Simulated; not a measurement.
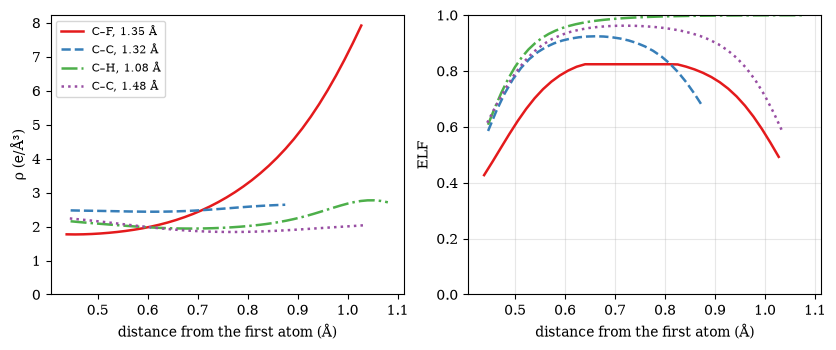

Figure. C3H5F. Electron density and electron localisation function along straight lines between neighbouring atoms. The curves leave out the atomic cores.

The product side of a reaction path; geometry: PBE0-D4/def2-TZVP.

Level of theory: RKS PBE0-D4/def2-TZVPP.

Input file:

```
crystal:
  periodic: [false, false, false]
  atoms:
    - {symbol: H, position_ang: [-1.339852, -0.963286, -0.098277]}
    - {symbol: C, position_ang: [1.022812, -0.012771, -0.971534]}
    - {symbol: C, position_ang: [0.346136, 0.313093, 0.115144]}
    - {symbol: F, position_ang: [0.845909, 1.244099, 0.950998]}
    - {symbol: C, position_ang: [-0.953367, -0.213466, 0.590401]}
    - {symbol: H, position_ang: [1.970423, 0.456330, -1.199054]}
    - {symbol: H, position_ang: [0.629732, -0.758315, -1.647615]}
    - {symbol: H, position_ang: [-0.840702, -0.663297, 1.580577]}
    - {symbol: H, position_ang: [-1.681190, 0.597610, 0.679363]}
basis:
  gaussian: {orbitals: def2-TZVPP}
hamiltonian: {xc: pbe0, dispersion: d4}
output: {orbitals: {seedname: orbitals}}
```

Run with:

```sh
dft run in.yaml --threads 2 --pin off --events-out ev --progress --plain --max-ram 4352MiB
```

What kind of bonding do the profiles show?

C–F (1.35 Å): ρ at the midpoint is about 2.3 e/Å³, with its minimum of 1.8 e/Å³ about 0.5 Å from C; the ELF peaks at about 0.80 between the atoms; a shared but strongly polarised pair.
C–C (1.32 Å): ρ at the midpoint is about 2.4 e/Å³; the ELF peaks at about 0.90 between the atoms: a multiple bond.
C–H (1.08 Å): ρ is about 2 e/Å³ halfway; the ELF climbs to about 1 towards the hydrogen, as it does in any bond to H (an ordinary covalent bond to hydrogen).
C–C (1.48 Å): ρ is about 1.8 e/Å³ halfway; the ELF peaks at about 0.95 between the atoms (localised, covalent bonding).

Time and hardware: the PBE0-D4/def2-TZVPP run behind this (9 atoms in its input) took 2.2 s on 2 threads of Intel Xeon Platinum 8488C. The host was shared, and the program was a development build.
